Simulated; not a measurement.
**CH9BN2Si: molecular dynamics**

The plan is to follow the molecule's vibrations and see whether its bonds hold. The start is relaxed first. Runs: 266 steps of 1 fs under a Langevin thermostat at 300 K; 266 steps of 0.5 fs under a Nosé-Hoover thermostat at 700 K; 266 steps of 0.5 fs under a Nosé-Hoover thermostat at 500 K. SMILES of the start: BCN[SiH2]N.

Method: RHF/STO-3G.

## Step 1: The structure to begin with

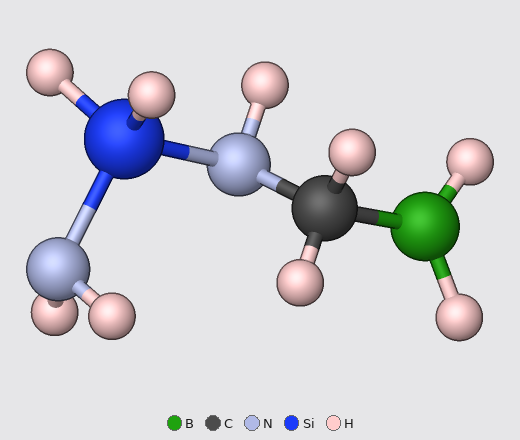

Start, viewed from a chosen angle; boron green, carbon dark grey, nitrogen light blue, silicon blue, hydrogen pink.

As a file:

```xyz
14

B    -0.0970    1.2824    2.0978
C     0.1937    0.8379    0.6098
N     0.1160   -0.6191    0.5319
Si    0.4950   -1.1568   -1.1506
N    -1.0430   -0.8748   -2.1471
H     0.5379    1.0137    2.9903
H    -1.0519    2.0275    2.2839
H    -0.5189    1.3036   -0.0794
H     1.2137    1.2318    0.3816
H     0.9525   -0.9982    1.1257
H     1.5552   -0.4508   -1.7100
H     0.7282   -2.6012   -1.1284
H    -1.9051   -1.2044   -1.5967
H    -1.1893    0.1793   -2.1798
```

## Step 2: Preparing the start

File input.yaml:

```yaml
crystal:
  periodic: [false, false, false]
  atoms:
    - { symbol: B, position_ang: [-0.097, 1.2824, 2.0978] }
    - { symbol: C, position_ang: [0.1937, 0.8379, 0.6098] }
    - { symbol: "N", position_ang: [0.116, -0.6191, 0.5319] }
    - { symbol: Si, position_ang: [0.495, -1.1568, -1.1506] }
    - { symbol: "N", position_ang: [-1.043, -0.8748, -2.1471] }
    - { symbol: H, position_ang: [0.5379, 1.0137, 2.9903] }
    - { symbol: H, position_ang: [-1.0519, 2.0275, 2.2839] }
    - { symbol: H, position_ang: [-0.5189, 1.3036, -0.0794] }
    - { symbol: H, position_ang: [1.2137, 1.2318, 0.3816] }
    - { symbol: H, position_ang: [0.9525, -0.9982, 1.1257] }
    - { symbol: H, position_ang: [1.5552, -0.4508, -1.71] }
    - { symbol: H, position_ang: [0.7282, -2.6012, -1.1284] }
    - { symbol: H, position_ang: [-1.9051, -1.2044, -1.5967] }
    - { symbol: H, position_ang: [-1.1893, 0.1793, -2.1798] }
basis:
  gaussian: { orbitals: STO-3G }
hamiltonian:
  xc: hf
relax:
  f_tol: 0.02
  max_steps: 40
scf:
  lower_state_search: "off"
```

Run with:

```sh
> dft run input.yaml --threads 1 --pin off --max-ram 2048MiB --backend cpu --events-out ev --progress --plain --runs-dir out
```

Standard output:

```text
Warning: RAYON_NUM_THREADS=1 ignored (pool sized by the plan → 1); use --threads N
The last accepted step is kept in <dir> (removed where the run ends without a failure and the disk answers)
Engine: dft, aarch64-unknown-linux-gnu
Functional definition: HF
  exchange = exact_x
  correlation = 0
these checks for a lower state are left out or cut short: stability, starts, cluster_reference, orbital_swaps, neighbouring_geometries, increment
549 factors; integrals over basis functions are off by at most 2.1e-5 eV
mean field evaluation 1: about -12517.3229 eV, gradient 2.3e1 eV
mean field evaluation 2: about -12517.4802 eV, gradient 2.3e1 eV
mean field evaluation 4: about -12519.5121 eV, gradient 1.6e0 eV
mean field evaluation 8: about -12519.5261 eV, gradient 1.9e-2 eV
mean field -12519.52613132 eV, -460.0840992864 hartree, gradient 7.8e-7 eV, S^2 0.000000; 0 other end points of the search recorded, 0 dependent functions left out
the calculation of the forces begins
reference -12519.52613132 eV, -460.0840992864 hartree; 24, 24 occupied and 14, 14 virtual orbitals, 549 factors
relax step   1: F+E_penalty+E_count = -12519.52613132 eV  Δ(F+E_penalty+E_count) = +0.000e0 eV  max|allowed force component| = 3.879e0 eV/Å  Δτ_max = 0.0000 Å  (25 SCF iters, accepted)
these checks for a lower state are left out or cut short: stability, starts, cluster_reference, orbital_swaps, neighbouring_geometries, increment
549 factors; integrals over basis functions are off by at most 1.7e-5 eV
mean field evaluation 16: about -12520.0861 eV, gradient 1.9e-1 eV
mean field -12520.08623966 eV, -460.1046828883 hartree, gradient 2.9e-6 eV, S^2 0.000000; 0 other end points of the search recorded, 0 dependent functions left out
the calculation of the forces begins
reference -12520.08623966 eV, -460.1046828883 hartree; 24, 24 occupied and 14, 14 virtual orbitals, 549 factors
relax step   2: F+E_penalty+E_count = -12520.08623966 eV  Δ(F+E_penalty+E_count) = -5.601e-1 eV  max|allowed force component| = 1.362e0 eV/Å  Δτ_max = 0.1335 Å  (24 SCF iters, accepted)
these checks for a lower state are left out or cut short: stability, starts, cluster_reference, orbital_swaps, neighbouring_geometries, increment
549 factors; integrals over basis functions are off by at most 2.0e-5 eV
mean field -12520.16950132 eV, -460.1077426979 hartree, gradient 2.9e-6 eV, S^2 0.000000; 0 other end points of the search recorded, 0 dependent functions left out
the calculation of the forces begins
reference -12520.16950132 eV, -460.1077426979 hartree; 24, 24 occupied and 14, 14 virtual orbitals, 549 factors
relax step   3: F+E_penalty+E_count = -12520.16950132 eV  Δ(F+E_penalty+E_count) = -8.326e-2 eV  max|allowed force component| = 1.002e0 eV/Å  Δτ_max = 0.1014 Å  (25 SCF iters, accepted)
these checks for a lower state are left out or cut short: stability, starts, cluster_reference, orbital_swaps, neighbouring_geometries, increment
549 factors; integrals over basis functions are off by at most 3.1e-5 eV
mean field evaluation 32: about -12520.0710 eV, gradient 1.9e-1 eV
mean field -12520.07118734 eV, -460.1041297258 hartree, gradient 2.6e-6 eV, S^2 0.000000; 0 other end points of the search recorded, 0 dependent functions left out
the calculation of the forces begins
reference -12520.07118734 eV, -460.1041297258 hartree; 24, 24 occupied and 14, 14 virtual orbitals, 549 factors
relax step   4: F+E_penalty+E_count = -12520.07118734 eV  Δ(F+E_penalty+E_count) = +9.831e-2 eV  max|allowed force component| = 1.755e0 eV/Å  Δτ_max = 0.1999 Å  (22 SCF iters, rejected (line search))
these checks for a lower state are left out or cut short: stability, starts, cluster_reference, orbital_swaps, neighbouring_geometries, increment
549 factors; integrals over basis functions are off by at most 2.4e-5 eV
mean field -12520.25395631 eV, -460.1108463615 hartree, gradient 2.5e-6 eV, S^2 0.000000; 0 other end points of the search recorded, 0 dependent functions left out
the calculation of the forces begins
reference -12520.25395631 eV, -460.1108463615 hartree; 24, 24 occupied and 14, 14 virtual orbitals, 549 factors
relax step   5: F+E_penalty+E_count = -12520.25395631 eV  Δ(F+E_penalty+E_count) = -8.445e-2 eV  max|allowed force component| = 3.080e-1 eV/Å  Δτ_max = 0.1000 Å  (24 SCF iters, accepted)
these checks for a lower state are left out or cut short: stability, starts, cluster_reference, orbital_swaps, neighbouring_geometries, increment
549 factors; integrals over basis functions are off by at most 2.7e-5 eV
mean field -12520.27615701 eV, -460.1116622223 hartree, gradient 2.4e-6 eV, S^2 0.000000; 0 other end points of the search recorded, 0 dependent functions left out
the calculation of the forces begins
reference -12520.27615701 eV, -460.1116622223 hartree; 24, 24 occupied and 14, 14 virtual orbitals, 549 factors
relax step   6: F+E_penalty+E_count = -12520.27615701 eV  Δ(F+E_penalty+E_count) = -2.220e-2 eV  max|allowed force component| = 8.866e-2 eV/Å  Δτ_max = 0.0999 Å  (24 SCF iters, accepted)
these checks for a lower state are left out or cut short: stability, starts, cluster_reference, orbital_swaps, neighbouring_geometries, increment
549 factors; integrals over basis functions are off by at most 2.9e-5 eV
mean field -12520.28779745 eV, -460.1120900002 hartree, gradient 2.2e-6 eV, S^2 0.000000; 0 other end points of the search recorded, 0 dependent functions left out
the calculation of the forces begins
reference -12520.28779745 eV, -460.1120900002 hartree; 24, 24 occupied and 14, 14 virtual orbitals, 549 factors
relax step   7: F+E_penalty+E_count = -12520.28779745 eV  Δ(F+E_penalty+E_count) = -1.164e-2 eV  max|allowed force component| = 9.291e-2 eV/Å  Δτ_max = 0.1498 Å  (23 SCF iters, accepted)
these checks for a lower state are left out or cut short: stability, starts, cluster_reference, orbital_swaps, neighbouring_geometries, increment
549 factors; integrals over basis functions are off by at most 2.8e-5 eV
mean field evaluation 64: about -12520.3000 eV, gradient 1.9e-1 eV
mean field -12520.30015625 eV, -460.1125441779 hartree, gradient 2.3e-6 eV, S^2 0.000000; 0 other end points of the search recorded, 0 dependent functions left out
the calculation of the forces begins
reference -12520.30015625 eV, -460.1125441779 hartree; 24, 24 occupied and 14, 14 virtual orbitals, 549 factors
relax step   8: F+E_penalty+E_count = -12520.30015625 eV  Δ(F+E_penalty+E_count) = -1.236e-2 eV  max|allowed force component| = 1.754e-1 eV/Å  Δτ_max = 0.1998 Å  (23 SCF iters, accepted)
these checks for a lower state are left out or cut short: stability, starts, cluster_reference, orbital_swaps, neighbouring_geometries, increment
549 factors; integrals over basis functions are off by at most 3.0e-5 eV
mean field -12520.30461475 eV, -460.1127080249 hartree, gradient 2.3e-6 eV, S^2 0.000000; 0 other end points of the search recorded, 0 dependent functions left out
the calculation of the forces begins
reference -12520.30461475 eV, -460.1127080249 hartree; 24, 24 occupied and 14, 14 virtual orbitals, 549 factors
relax step   9: F+E_penalty+E_count = -12520.30461475 eV  Δ(F+E_penalty+E_count) = -4.459e-3 eV  max|allowed force component| = 1.132e-1 eV/Å  Δτ_max = 0.1346 Å  (23 SCF iters, accepted)
these checks for a lower state are left out or cut short: stability, starts, cluster_reference, orbital_swaps, neighbouring_geometries, increment
549 factors; integrals over basis functions are off by at most 2.9e-5 eV
mean field -12520.30687796 eV, -460.1127911963 hartree, gradient 2.3e-6 eV, S^2 0.000000; 0 other end points of the search recorded, 0 dependent functions left out
the calculation of the forces begins
reference -12520.30687796 eV, -460.1127911963 hartree; 24, 24 occupied and 14, 14 virtual orbitals, 549 factors
relax step  10: F+E_penalty+E_count = -12520.30687796 eV  Δ(F+E_penalty+E_count) = -2.263e-3 eV  max|allowed force component| = 1.514e-1 eV/Å  Δτ_max = 0.0671 Å  (17 SCF iters, accepted)
these checks for a lower state are left out or cut short: stability, starts, cluster_reference, orbital_swaps, neighbouring_geometries, increment
549 factors; integrals over basis functions are off by at most 2.9e-5 eV
mean field -12520.29868241 eV, -460.1124900151 hartree, gradient 2.3e-6 eV, S^2 0.000000; 0 other end points of the search recorded, 0 dependent functions left out
the calculation of the forces begins
reference -12520.29868241 eV, -460.1124900151 hartree; 24, 24 occupied and 14, 14 virtual orbitals, 549 factors
relax step  11: F+E_penalty+E_count = -12520.29868241 eV  Δ(F+E_penalty+E_count) = +8.196e-3 eV  max|allowed force component| = 4.999e-1 eV/Å  Δτ_max = 0.0624 Å  (17 SCF iters, rejected (line search))
these checks for a lower state are left out or cut short: stability, starts, cluster_reference, orbital_swaps, neighbouring_geometries, increment
549 factors; integrals over basis functions are off by at most 2.9e-5 eV
mean field evaluation 96: about -12520.3086 eV, gradient 2.1e-6 eV
mean field -12520.30864204 eV, -460.1128560248 hartree, gradient 2.3e-6 eV, S^2 0.000000; 0 other end points of the search recorded, 0 dependent functions left out
the calculation of the forces begins
reference -12520.30864204 eV, -460.1128560248 hartree; 24, 24 occupied and 14, 14 virtual orbitals, 549 factors
relax step  12: F+E_penalty+E_count = -12520.30864204 eV  Δ(F+E_penalty+E_count) = -1.764e-3 eV  max|allowed force component| = 3.581e-2 eV/Å  Δτ_max = 0.0312 Å  (18 SCF iters, accepted)
these checks for a lower state are left out or cut short: stability, starts, cluster_reference, orbital_swaps, neighbouring_geometries, increment
549 factors; integrals over basis functions are off by at most 2.9e-5 eV
mean field -12520.30792891 eV, -460.1128298181 hartree, gradient 2.2e-6 eV, S^2 0.000000; 0 other end points of the search recorded, 0 dependent functions left out
the calculation of the forces begins
reference -12520.30792891 eV, -460.1128298181 hartree; 24, 24 occupied and 14, 14 virtual orbitals, 549 factors
relax step  13: F+E_penalty+E_count = -12520.30792891 eV  Δ(F+E_penalty+E_count) = +7.131e-4 eV  max|allowed force component| = 1.100e-1 eV/Å  Δτ_max = 0.0380 Å  (18 SCF iters, rejected (line search))
these checks for a lower state are left out or cut short: stability, starts, cluster_reference, orbital_swaps, neighbouring_geometries, increment
549 factors; integrals over basis functions are off by at most 2.9e-5 eV
mean field -12520.30901344 eV, -460.1128696735 hartree, gradient 2.3e-6 eV, S^2 0.000000; 0 other end points of the search recorded, 0 dependent functions left out
the calculation of the forces begins
reference -12520.30901344 eV, -460.1128696735 hartree; 24, 24 occupied and 14, 14 virtual orbitals, 549 factors
relax step  14: F+E_penalty+E_count = -12520.30901344 eV  Δ(F+E_penalty+E_count) = -3.714e-4 eV  max|allowed force component| = 2.075e-2 eV/Å  Δτ_max = 0.0190 Å  (18 SCF iters, accepted)
these checks for a lower state are left out or cut short: stability, starts, cluster_reference, orbital_swaps, neighbouring_geometries, increment
549 factors; integrals over basis functions are off by at most 2.8e-5 eV
mean field -12520.30922061 eV, -460.1128772870 hartree, gradient 2.3e-6 eV, S^2 0.000000; 0 other end points of the search recorded, 0 dependent functions left out
the calculation of the forces begins
reference -12520.30922061 eV, -460.1128772870 hartree; 24, 24 occupied and 14, 14 virtual orbitals, 549 factors
relax step  15: F+E_penalty+E_count = -12520.30922061 eV  Δ(F+E_penalty+E_count) = -2.072e-4 eV  max|allowed force component| = 1.497e-2 eV/Å  Δτ_max = 0.0326 Å  (17 SCF iters, accepted)
Total energy: -12520.30922061 eV, -460.1128772870 hartree
Atom 0 at    -0.041786     1.336333     2.198429 Å, force     0.001918    -0.014570    -0.009358 eV/Å
Atom 1 at     0.148754     0.919261     0.689189 Å, force     0.010416     0.006681     0.014973 eV/Å
Atom 2 at     0.178788    -0.535094     0.434762 Å, force    -0.004546     0.005192    -0.011038 eV/Å
Atom 3 at     0.456614    -1.127392    -1.179880 Å, force    -0.000564    -0.004466     0.003224 eV/Å
Atom 4 at    -0.967561    -1.020348    -2.169060 Å, force    -0.004603     0.000558    -0.003008 eV/Å
Atom 5 at     0.105199     0.570465     3.059744 Å, force    -0.002589     0.006263     0.006116 eV/Å
Atom 6 at    -0.294097     2.440266     2.458462 Å, force     0.000331     0.005123     0.003477 eV/Å
Atom 7 at    -0.652841     1.368231     0.097957 Å, force    -0.002782    -0.010662    -0.006878 eV/Å
Atom 8 at     1.063948     1.428797     0.349898 Å, force     0.001359     0.002729    -0.003114 eV/Å
Atom 9 at     0.718221    -1.007232     1.161867 Å, force     0.001406    -0.003353     0.002512 eV/Å
Atom 10 at     1.474348    -0.377573    -1.839240 Å, force     0.000366     0.001726     0.002864 eV/Å
Atom 11 at     0.834860    -2.493152    -1.053045 Å, force    -0.000837     0.005792     0.001615 eV/Å
Atom 12 at    -1.794663    -1.464336    -1.763916 Å, force     0.001331    -0.001492    -0.001195 eV/Å
Atom 13 at    -1.242786    -0.067325    -2.416168 Å, force    -0.001206     0.000481    -0.000188 eV/Å
Dipole moment:     0.111202     0.159262     0.159648 e Å
Checks for a lower state left out: stability, starts, cluster_reference, orbital_swaps, neighbouring_geometries, increment
```

It took 17 s on 1 thread of Arm Neoverse V2, shared host; peak memory 0.13 GiB.

Step by step:

```tsv
step	energy from step 1 (eV)	largest force component (eV/Å)
1	0.0000	3.8787
2	-0.5601	1.3623
3	-0.6434	1.0023
4x	-0.5451	1.7554
5	-0.7278	0.3080
6	-0.7500	0.0887
7	-0.7617	0.0929
8	-0.7740	0.1754
9	-0.7785	0.1132
10	-0.7807	0.1514
11x	-0.7726	0.4999
12	-0.7825	0.0358
13x	-0.7818	0.1100
14	-0.7829	0.0208
15	-0.7831	0.0150
```

Step 1 is the start. 3 steps were tried and not accepted (4, 11, 13; marked x where the table lists them).

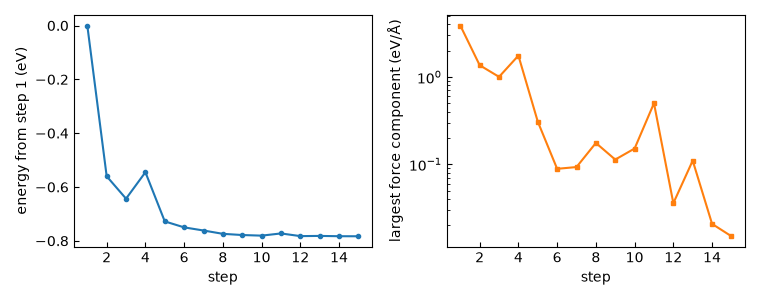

How energy and force went from step to step.

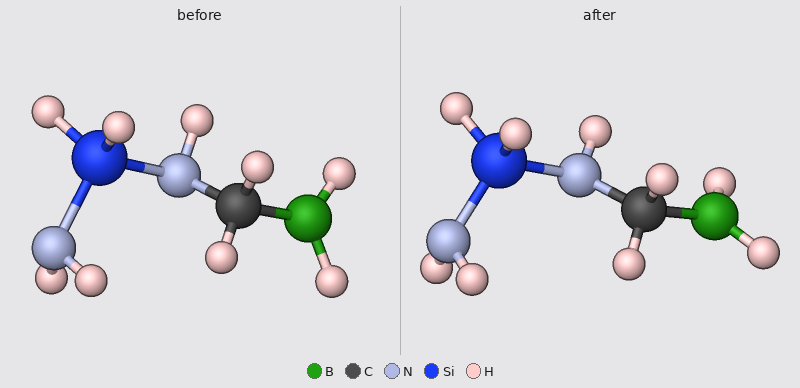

Before and after, at one scale.

After: Bond lengths: B1–C2 1.577 Å, C2–N3 1.477 Å, N3–Si4 1.742 Å, Si4–N5 1.737 Å, B1–H6 1.162 Å, B1–H7 1.162 Å, C2–H8 1.093 Å, C2–H9 1.101 Å, N3–H10 1.021 Å, Si4–H11 1.426 Å, Si4–H12 1.423 Å, N5–H13 1.022 Å, N5–H14 1.022 Å. Angles (14 of 21 angles, heavy atoms first): B1–C2–N3 115.3°, C2–N3–Si4 119.9°, N3–Si4–N5 112.1°, B1–C2–H8 108.7°, B1–C2–H9 105.8°, N3–C2–H8 109.0°, N3–C2–H9 112.7°, C2–B1–H6 121.3°, C2–B1–H7 119.4°, C2–N3–H10 110.1°, Si4–N3–H10 114.7°, N3–Si4–H11 111.3°, N3–Si4–H12 106.6°, N5–Si4–H11 106.8°.

## Step 3: Run 1

266 steps of 1 fs under a Langevin thermostat at 300 K, from the relaxed start.

File input.yaml:

```yaml
crystal:
  periodic: [false, false, false]
  atoms:
    - { symbol: B, position_ang: [-0.041786, 1.336333, 2.198429] }
    - { symbol: C, position_ang: [0.148754, 0.919261, 0.689189] }
    - { symbol: "N", position_ang: [0.178788, -0.535094, 0.434762] }
    - { symbol: Si, position_ang: [0.456614, -1.127392, -1.17988] }
    - { symbol: "N", position_ang: [-0.967561, -1.020348, -2.16906] }
    - { symbol: H, position_ang: [0.105199, 0.570465, 3.059744] }
    - { symbol: H, position_ang: [-0.294097, 2.440266, 2.458462] }
    - { symbol: H, position_ang: [-0.652841, 1.368231, 0.097957] }
    - { symbol: H, position_ang: [1.063948, 1.428797, 0.349898] }
    - { symbol: H, position_ang: [0.718221, -1.007232, 1.161867] }
    - { symbol: H, position_ang: [1.474348, -0.377573, -1.83924] }
    - { symbol: H, position_ang: [0.83486, -2.493152, -1.053045] }
    - { symbol: H, position_ang: [-1.794663, -1.464336, -1.763916] }
    - { symbol: H, position_ang: [-1.242786, -0.067325, -2.416168] }
basis:
  gaussian: { orbitals: STO-3G }
hamiltonian:
  xc: hf
md:
  timestep: 1.0
  n_steps: 266
  ensemble: nvt_langevin
  temperature: 300.0
  initial_velocities: maxwell_boltzmann
  seed: 246132
  friction: 0.05
scf:
  lower_state_search: "off"
```

Run with:

```sh
> dft run input.yaml --threads 1 --pin off --max-ram 2048MiB --backend cpu --events-out ev --progress --plain --runs-dir out
```

Standard output (excerpt; [...] marks lines left out):

```text
Warning: RAYON_NUM_THREADS=1 ignored (pool sized by the plan → 1); use --threads N
[...]
[... 1 set-up line as earlier in the session ...]
[...]
552 factors; integrals over basis functions are off by at most 1.7e-5 eV
[...]
mean field -12520.30924202 eV, -460.1128780739 hartree, gradient 7.2e-7 eV, S^2 0.000000; 0 other end points of the search recorded, 0 dependent functions left out
[...]
reference -12520.30924202 eV, -460.1128780739 hartree; 24, 24 occupied and 14, 14 virtual orbitals, 552 factors
[...]
md step    96: t =    96.00 fs  T =   317.4 K  F+E_penalty+E_count = -12519.79863284 eV  E_kin = 0.574361 eV  (17 SCF iters)
[...]
md step   128: t =   128.00 fs  T =   381.3 K  F+E_penalty+E_count = -12519.94267255 eV  E_kin = 0.689968 eV  (18 SCF iters)
md step   129: t =   129.00 fs  T =   375.3 K  F+E_penalty+E_count = -12519.98098487 eV  E_kin = 0.679201 eV  (18 SCF iters)
md step   130: t =   130.00 fs  T =   342.0 K  F+E_penalty+E_count = -12519.91084920 eV  E_kin = 0.618877 eV  (18 SCF iters)
```

## Step 4: The log goes on: dynamics from the start

The log, continued (excerpt; [...] marks lines left out):

```text
md step   131: t =   131.00 fs  T =   295.4 K  F+E_penalty+E_count = -12519.83397027 eV  E_kin = 0.534509 eV  (18 SCF iters)
[...]
md step   165: t =   165.00 fs  T =   171.9 K  F+E_penalty+E_count = -12519.89562668 eV  E_kin = 0.310995 eV  (18 SCF iters)
[...]
md step   199: t =   199.00 fs  T =   247.3 K  F+E_penalty+E_count = -12519.66043773 eV  E_kin = 0.447545 eV  (19 SCF iters)
[...]
Atom 11 at     1.065250    -2.137242    -1.251982 Å, force     0.197609    -0.800466     0.419089 eV/Å
Atom 12 at    -1.455579    -2.376643    -2.231647 Å, force     0.396720     0.809550     0.112047 eV/Å
Atom 13 at    -1.926510    -0.783006    -2.081656 Å, force     0.977865    -0.907268    -0.476682 eV/Å
Dipole moment:    -0.207191    -0.014146     0.279424 e Å
Checks for a lower state left out: stability, starts, cluster_reference, orbital_swaps, neighbouring_geometries, increment
```

It took 2.9 min on 1 thread of Arm Neoverse V2, shared host; peak memory 0.082 GiB.

## Step 5: The trajectory

One step in 11; energies are changes from step 0:

```tsv
time (fs)	T (K)	potential energy change (meV/atom)
0.0	279	0.0
11.0	180	25.3
22.0	300	18.5
33.0	232	26.9
44.0	302	29.3
55.0	434	28.8
66.0	286	31.7
77.0	206	27.9
88.0	243	36.6
99.0	258	35.1
110.0	338	21.3
121.0	234	33.4
132.0	316	32.2
143.0	256	31.4
154.0	285	32.0
165.0	172	29.5
176.0	221	28.0
187.0	288	39.3
198.0	262	44.7
209.0	252	39.6
220.0	252	30.2
231.0	244	20.4
242.0	204	24.8
253.0	288	22.8
264.0	242	30.1
266.0	307	27.7
```

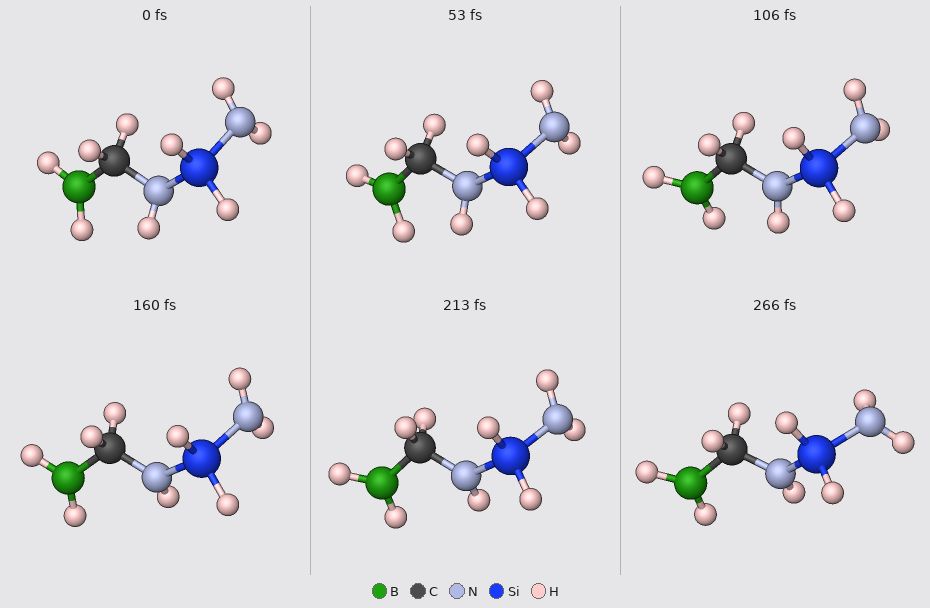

The system at six times, viewed from a chosen angle. Sticks join atoms within a bonding distance in each frame.

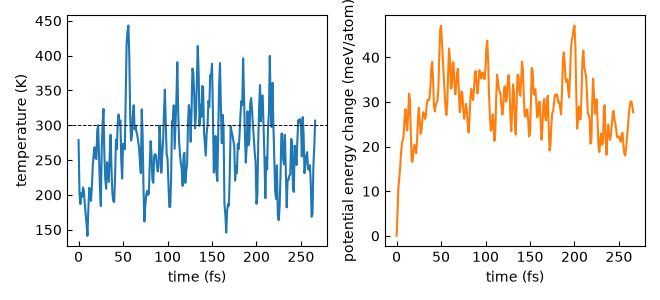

Time series of the run, each on its own scale. The dashed line is the set temperature.

(Continued in part 2 of 3.)
